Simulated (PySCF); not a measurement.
**C2H9NSSi3 (SMILES N#CCS[SiH2][SiH2][SiH3]): density, localisation and related maps**

Input

```
{"job": {"kind": "uv", "xc": "wB97X-D", "basis": "def2-SVPD", "nstates": 8, "ntriplets": 3}, "charge": 0, "multiplicity": 1}
N     -3.022212    -0.702377    -1.128396
C     -2.534534     0.120639    -0.500948
C     -1.896533     1.101870     0.320971
S     -1.437145     0.382917     1.953234
Si    -0.408620    -1.440644     1.363309
Si     1.157151    -0.938507    -0.276829
Si     2.439597     0.967257     0.097011
H     -2.582808     1.921755     0.537872
H     -0.996717     1.485993    -0.165206
H      0.128772    -1.800737     2.671873
H     -1.479973    -2.383707     1.049625
H      0.447831    -0.832076    -1.563754
H      1.995416    -2.137765    -0.412279
H      3.418248     0.758740     1.164194
H      1.595450     2.096071     0.505867
H      3.168478     1.409514    -1.092989
```

Command:

```sh
OMP_NUM_THREADS=1 python probes_run.py task.json out
```

Geometry: GFN2-xTB.

These are results of wB97X-D/def2-SVPD, SCF density, gas phase in PySCF, not measurements.

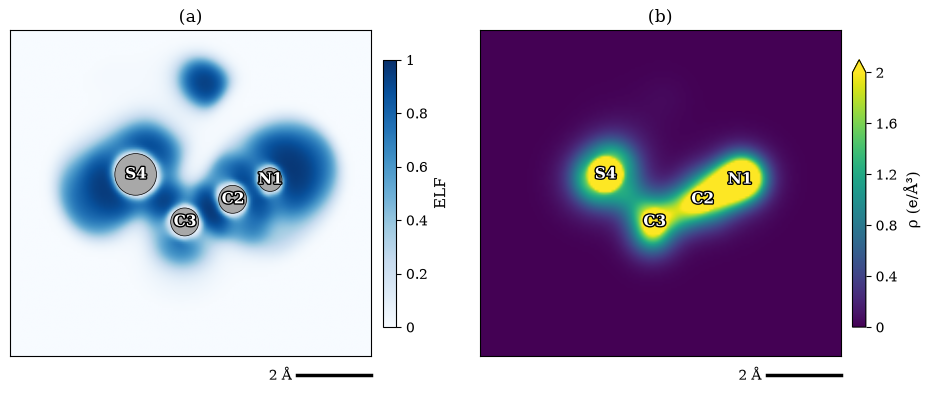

Figure 1. (a) ELF; (b) electron density on the plane of atoms C2, C3 and S4. Grey discs cover the atomic cores in the ELF map.

### Read the bonding off the picture.

- Atoms in the plane: N, C and S.
- C–N (1.14 Å): ρ is about 3.6 e/Å³ halfway; the ELF peaks at about 0.85 between the atoms; a multiple bond.
- C–C (1.43 Å): ρ at the midpoint is about 1.9 e/Å³; the ELF peaks at about 0.95 between the atoms; localised, covalent bonding.
- C–S (1.84 Å): ρ at the midpoint is about 1.2 e/Å³; the ELF peaks at about 0.90 between the atoms: localised, covalent bonding.
- The ELF also peaks beside S4 and N1, away from the bonds: lone-pair regions.

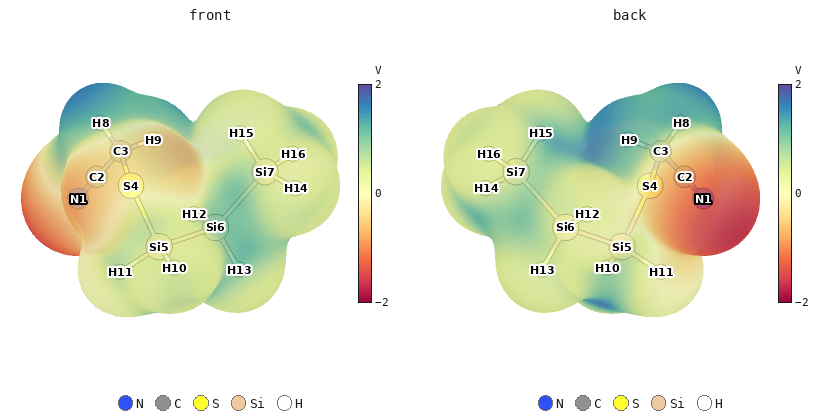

Figure 2. The electrostatic potential painted on the density surface at 0.002 e/bohr³, seen from the front and from behind; the colour scale runs from red (negative) to blue (positive).

### Which sites attract a positive test charge, and which a negative one?

A positive charge is drawn to the negative regions and a negative charge to the positive ones. The most negative region (about −1.7 V) lies over N1, the most positive (about +1.6 V) over Si5, Si6, H8 and H9. N1 is a likely acceptor of a hydrogen bond.

Run time: the TDDFT wB97X-D/def2-SVPD run behind this (16 atoms in its input) needed 1.9 min of wall time on one thread of Arm Neoverse N1, with a peak memory of 0.99 GiB. The host was shared with other jobs.
